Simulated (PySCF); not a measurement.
**SiF$_{4}$: one change and its effect**

System: SiF$_{4}$.
Method of run 1: TDDFT wB97X-D/def2-SVPD, vertical, gas phase, core orbitals frozen in the response (PySCF 2.14.0).

The geometry comes from this level: PBE0-D3(BJ)/def2-SVP. Text and figures count atoms from 1; the logs count them from 0 in places.

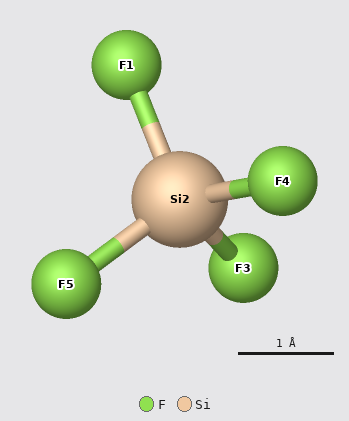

**Figure 1.** The structure (ball-and-stick view, seen at a tilt; atoms are numbered from 1 in the order of the input). Bond lengths as drawn: F–Si 1.59 Å.

Input, run 1:
```
{"job": {"kind": "uv", "xc": "wB97X-D", "basis": "def2-SVPD", "ip": true}, "charge": 0, "multiplicity": 1}
F     -1.292355     0.078328    -0.909073
Si     0.002077     0.027383     0.005938
F      1.249322    -0.430203    -0.860640
F      0.279121     1.467820     0.609970
F     -0.229731    -1.009551     1.183407
```

The first line tells a small driver script what to run in PySCF; the rest is the geometry in Å.

Command:
```bash
OMP_NUM_THREADS=1 python <driver script> task.json out
```

Hardware: 1 CPU thread, shared host.

Output (run 1):
```
coarse grid: 5968 points
cycle   1  E = -688.4080265175  dE =  4.263e-01  |g| = 8.596e-01  |ddm| = 3.062e+00
cycle   2  E = -688.4088963913  dE = -8.699e-04  |g| = 9.213e-01  |ddm| = 2.476e+00
cycle   3  E = -688.5371631719  dE = -1.283e-01  |g| = 4.741e-02  |ddm| = 8.147e-01
cycle   4  E = -688.5375023142  dE = -3.391e-04  |g| = 5.780e-03  |ddm| = 4.817e-02
cycle   5  E = -688.5375169912  dE = -1.468e-05  |g| = 6.712e-04  |ddm| = 4.204e-02
cycle   6  E = -688.5375171455  dE = -1.544e-07  |g| = 1.494e-04  |ddm| = 3.693e-03
final grid: 58344 points
cycle   7  E = -688.6207709653  dE = -6.351e-05  |g| = 9.585e-03  |ddm| = 1.077e-01
cycle   8  E = -688.6207701650  dE =  8.003e-07  |g| = 1.074e-02  |ddm| = 2.017e-02
cycle   9  E = -688.6207868068  dE = -1.664e-05  |g| = 3.829e-04  |ddm| = 7.034e-03
cycle  10  E = -688.6207868336  dE = -2.679e-08  |g| = 1.151e-04  |ddm| = 1.262e-03
cycle  11  E = -688.6207868359  dE = -2.260e-09  |g| = 1.690e-05  |ddm| = 3.858e-04
cycle  12  E = -688.6207868359  dE = -3.502e-11  |g| = 9.938e-06  |ddm| = 1.750e-05
converged SCF energy = -688.6207868359

Static polarisability (au): isotropic 22.845, principal 22.822 22.852 22.861

Singlet excitations
state   eV       nm        f      main configurations
  1  11.1698    111.0   0.00000   H->L 0.84
  2  11.1719    111.0   0.00000   H-1->L 0.85
  3  11.1726    111.0   0.00000   H-2->L 0.90
  4  12.2694    101.1   0.00162   H-6->L 0.83
  5  12.2742    101.0   0.00718   H-7->L 0.81
  6  12.2809    101.0   0.22495   H-3->L 0.90
  7  12.2839    100.9   0.21962   H-4->L 0.87
  8  12.2858    100.9   0.22602   H-5->L 0.90
  9  13.5118     91.8   0.00000   H-2->L+3 0.15, H-1->L+1 0.14, H->L+1 0.13
 10  13.6553     90.8   0.00012   H-1->L+1 0.46, H->L+2 0.18

Triplet excitations (Tamm-Dancoff, eV): 10.8542 10.8559 10.8564 11.6682
```

For run 2 the input was changed thus:
```diff
-"xc": "wB97X-D"
+"xc": "BHandHLYP"
```

Predict how the results change.

The total energies belong to different methods, so their difference says nothing on which is more stable or more accurate. The HOMO goes from −14.97 to −15.14 eV. The LUMO goes from 1.26 to 0.08 eV. The lowest excitation goes from 11.17 to 11.85 eV. The strongest computed line goes from 12.29 to 12.97 eV (the strongest in each run, whichever transition that is). The functional changes from wB97X-D to BHandHLYP. The SCF takes 9 iterations against 12.

Output (run 2):
```
coarse grid: 5968 points
cycle   1  E = -688.4289160270  dE =  4.225e-01  |g| = 8.354e-01  |ddm| = 3.314e+00
cycle   2  E = -688.4250774972  dE =  3.839e-03  |g| = 8.861e-01  |ddm| = 2.235e+00
cycle   3  E = -688.5475709794  dE = -1.225e-01  |g| = 4.167e-02  |ddm| = 8.155e-01
cycle   4  E = -688.5478377593  dE = -2.668e-04  |g| = 5.603e-03  |ddm| = 7.946e-02
cycle   5  E = -688.5478449536  dE = -7.194e-06  |g| = 3.621e-04  |ddm| = 2.107e-02
final grid: 58344 points
cycle   6  E = -688.5989324608  dE = -4.869e-06  |g| = 1.605e-03  |ddm| = 1.131e-02
cycle   7  E = -688.5989324635  dE = -2.727e-09  |g| = 1.663e-03  |ddm| = 1.977e-03
cycle   8  E = -688.5989328761  dE = -4.126e-07  |g| = 5.593e-05  |ddm| = 1.107e-03
cycle   9  E = -688.5989328768  dE = -6.851e-10  |g| = 1.830e-05  |ddm| = 2.155e-04
converged SCF energy = -688.5989328768

Static polarisability (au): isotropic 21.437, principal 21.417 21.443 21.451

Singlet excitations
state   eV       nm        f      main configurations
  1  11.8525    104.6   0.00000   H->L 0.64, H-2->L 0.17
  2  11.8539    104.6   0.00000   H-1->L 0.51, H->L 0.20, H-2->L 0.17
  3  11.8544    104.6   0.00000   H-2->L 0.55, H-1->L 0.29
  4  12.9607     95.7   0.22907   H-3->L 0.82
  5  12.9627     95.6   0.18469   H-4->L 0.63, H-6->L 0.14
  6  12.9641     95.6   0.06297   H-6->L 0.57, H-4->L 0.16
  7  12.9653     95.6   0.23148   H-5->L 0.82
  8  12.9687     95.6   0.03073   H-7->L 0.69, H-4->L 0.09
  9  14.1121     87.9   0.00000   H-1->L+2 0.20, H-2->L+3 0.14, H-2->L+1 0.13
 10  14.2624     86.9   0.00000   H-1->L+1 0.28, H->L+2 0.26, H-2->L+1 0.13

Triplet excitations (Tamm-Dancoff, eV): 11.4442 11.4458 11.4462 12.2103
```

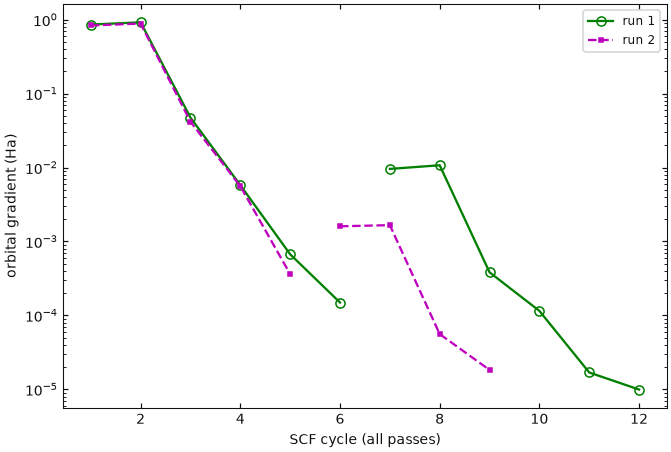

**Figure 2.** Convergence of the two runs: orbital gradient against the SCF cycle. A break in a curve parts two SCF passes (coarse and final grid). Run 1 takes 12 cycles in all, and run 2 takes 9.

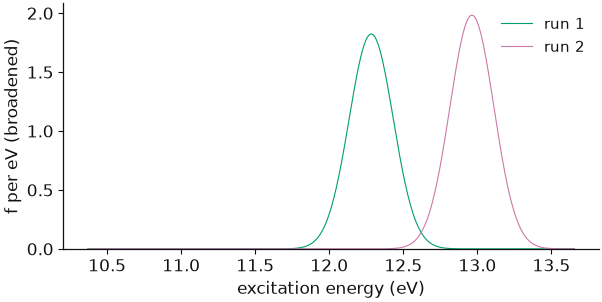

**Figure 3.** Absorption of the two runs from their computed states, each broadened by a Gaussian of 0.35 eV full width; the range ends where the shorter list of states ends.

The two runs side by side:

```csv
quantity,run 1,run 2
outcome,converged,converged
total energy (hartree),−688.620787,−688.598933
HOMO (eV),−14.97,−15.14
LUMO (eV),1.26,0.08
dipole moment (D),0.01,0.01
lowest excitation (eV),11.17,11.85
SCF iterations,12,9
strongest computed line (eV),12.29,12.97
basis functions,116,116
wall time (shared host),24 s,23 s
```

For both runs: Checks after the run noted: ip_vertical: SCF of the ion did not converge.

Hardware used for the timed runs behind this: one thread of Arm Neoverse V2. The machines were shared with other jobs.
